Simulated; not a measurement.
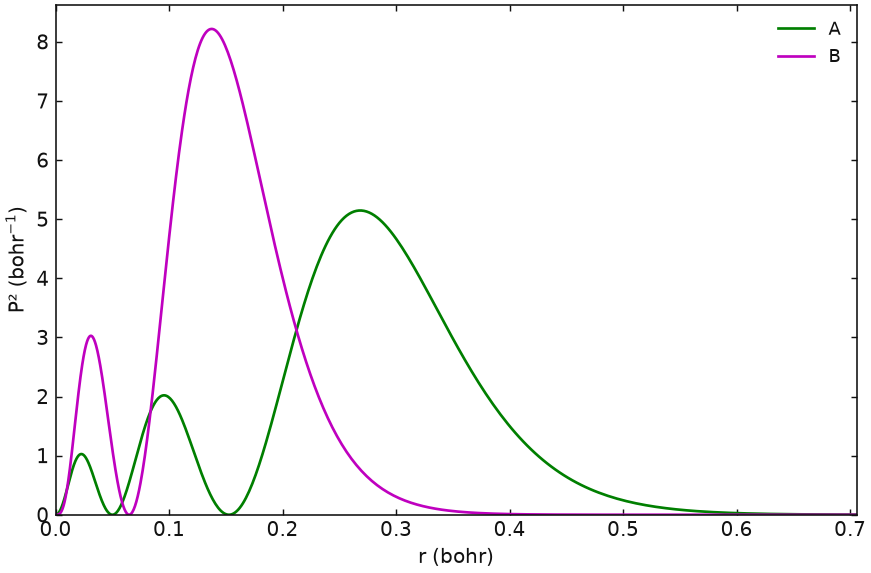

Am⁵⁹⁺ (Z = 95, 36 electrons); electrons: [Kr]. All numbers are computed, not measured: Dirac Kohn-Sham, LDA (Slater exchange, Perdew-Wang correlation), spin-unpolarised, spherical densities, finite nucleus (the in-house radial solver).

The plot shows the radial probability densities P² (large components) of 4p1/2 and 3p3/2.

### Which curve belongs to which orbital?

A is 4p1/2; B is 3p3/2. 3p3/2: outer maximum at 0.138 bohr, ⟨r⟩ = 0.147 bohr, 1 node, eigenvalue −7882 eV; 4p1/2: outer maximum at 0.268 bohr, ⟨r⟩ = 0.271 bohr, 2 nodes, eigenvalue −4292 eV.

The run behind this took 0.1 s (wall time) on one thread (processor not recorded).
